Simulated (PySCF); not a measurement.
## Electronic structure of C4H4OS (SMILES Sc1ccco1) in real space

Input

```
{"job": {"kind": "nmr", "xc": "PBE0", "basis": "pcSseg-1", "pop": false}, "charge": 0, "multiplicity": 1}
S      2.584399    -0.279851     0.093917
C      0.840000    -0.140205     0.035815
C     -0.138282    -1.072464     0.219935
C     -1.359714    -0.373736     0.049085
C     -1.029450     0.915173    -0.222568
O      0.313092     1.068630    -0.233115
H      2.788392     1.006630    -0.178409
H     -0.000081    -2.108913     0.444539
H     -2.345346    -0.784816     0.120367
H     -1.617480     1.788169    -0.419676
```

Command:

```sh
OMP_NUM_THREADS=1 python ens_run.py task.json out
```

Geometry: GFN2-xTB.

All numbers below come from PBE0/pcSseg-1, SCF density, gas phase, non-relativistic (PySCF 2.14.0).

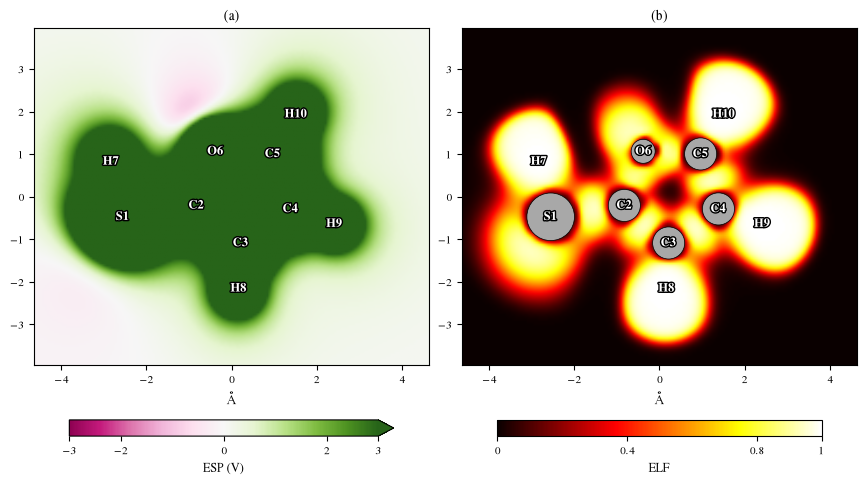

Figure 1. (a) molecular electrostatic potential; (b) electron localisation function on the molecular plane. Grey discs cover the atomic cores in the ELF map.

Q: Describe what can be read from this map.

A: Atoms in the plane: S, C, O and H.
C–O (1.35 Å): the ELF peaks at about 0.90 between the atoms (a shared but strongly polarised pair).
C–C (1.36 Å): the ELF peaks at about 0.95 between the atoms, as expected for a covalent bond.
C–S (1.75 Å): the ELF peaks at about 0.95 between the atoms (localised, covalent bonding).
C–H (1.07 Å): the ELF climbs to about 1 towards the hydrogen, as it does in any bond to H (an ordinary covalent bond to hydrogen).
C–C (1.42 Å): the ELF peaks at about 0.95 between the atoms (localised, covalent bonding).
The ELF also peaks beside S1 and O6, away from the bonds: lone-pair regions.
In this plane, outside the dense part of the molecule, the potential is most negative (−0.8 V) near O6.

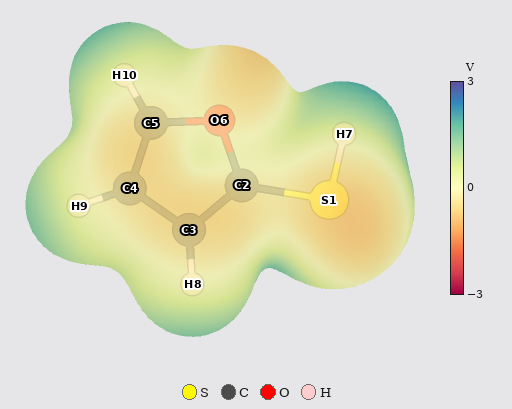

Figure 2. The electrostatic potential painted on the density surface at 0.004 e/bohr³, seen across its widest extent; the colour scale runs from red (negative) to blue (positive).

Q: Where is the surface potential most negative and most positive?

A: The most negative region (about −0.9 V) lies over S1, the most positive (about +2.0 V) over H7.

Q: What dipole moment does the calculation give?

A: Its dipole moment is 0.87 D.

Run time: the PBE0/pcSseg-1 NMR shielding run behind this (10 atoms in its input) needed 11 s of wall time on one thread of AMD EPYC 7B13, with a peak memory of 0.6 GiB. The host was shared, so the time is rough.
